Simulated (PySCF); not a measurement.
O2P (SMILES O=[P+]=O) (charge +1)

Input

```
{"job": {"kind": "nmr", "xc": "PBE0", "basis": "pcSseg-1"}, "charge": 1, "multiplicity": 1}
O     -1.300174     0.545509     0.025400
P      0.056056     0.053112     0.022287
O      1.412064    -0.439949     0.019150
```

Command:

```sh
OMP_NUM_THREADS=1 python probes_run.py task.json out
```

Geometry: PBE0-D3(BJ)/def2-SVP.

Level of theory: PySCF 2.14.0, PBE0/pcSseg-1, SCF density, gas phase, non-relativistic.

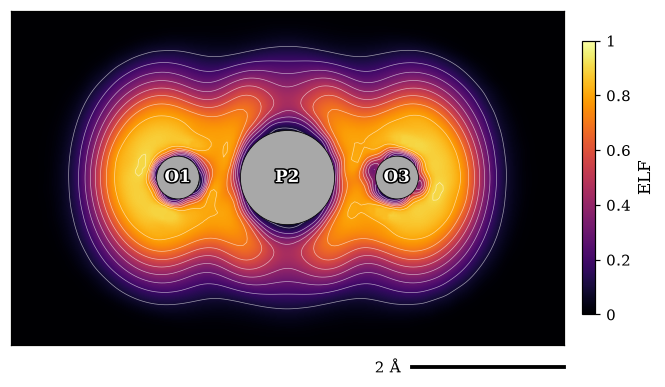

Figure 1. ELF on a plane that holds the molecular axis. Grey discs cover the atomic cores.

What do the fields say about this system?

The plane passes through O and P nuclei. P–O (1.44 Å): the ELF peaks at about 0.75 in the valence shell of O, 0.5 Å from its nucleus, and is about 0.55 at the midpoint. The ELF also peaks beside O1 and O3, away from the bonds: lone-pair regions.

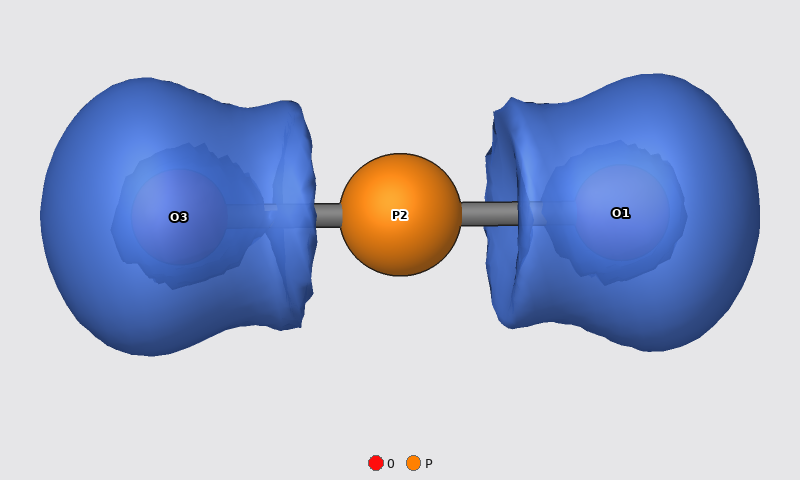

Figure 2. Isosurface of the ELF at 0.75 (blue), seen from one side. Core shells and regions of very low density are left out.

Identify the bonds, lone pairs and shells in this picture.

The ELF exceeds this value in two regions wrapped around O (its lone pairs, merged into a ring or cap).

Time and hardware: the PBE0/pcSseg-1 NMR shielding run behind this (3 atoms in its input) took 2.3 s on one thread of Arm Neoverse V1, with a peak memory of 0.29 GiB. The host was shared with other jobs, which can slow a run.
